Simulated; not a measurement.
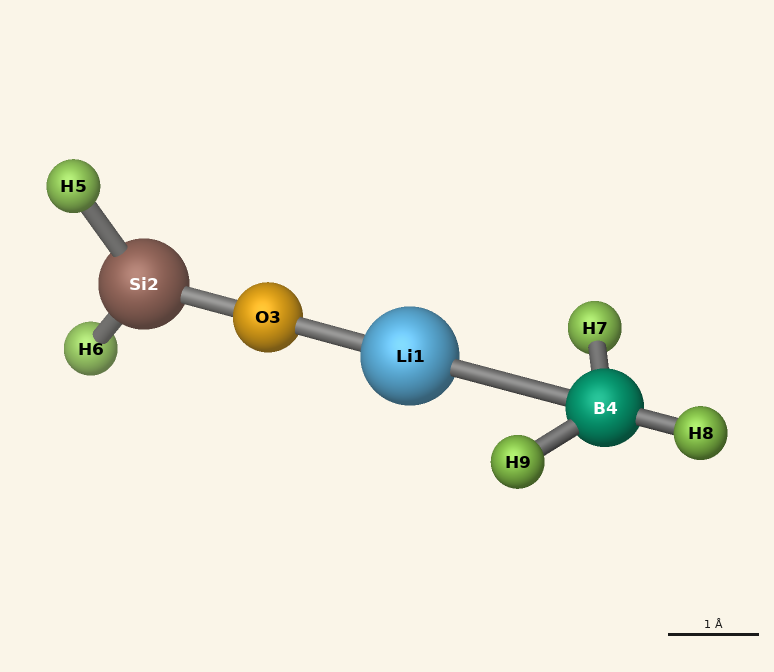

The species has charge +1 and is a spin singlet. Computed geometry: PBE0-D4/def2-TZVP optimisation. No frequency run is at hand to confirm it as a minimum.

Estimate the angles O3–Li1–B4, O3–Si2–H5, Li1–O3–Si2, Li1–B4–H8, Li1–B4–H7.

```tsv
angle	degrees
O3–Li1–B4	179.6
O3–Si2–H5	121.2
Li1–O3–Si2	179.8
Li1–B4–H8	180.0
Li1–B4–H7	60.1
```

Timing: the PBE0-D4/def2-TZVP run behind this (9 atoms in its input) took 3 min (wall time) on 2 threads of Arm Neoverse V2. The host was shared, so the time is rough. The program was a development build.
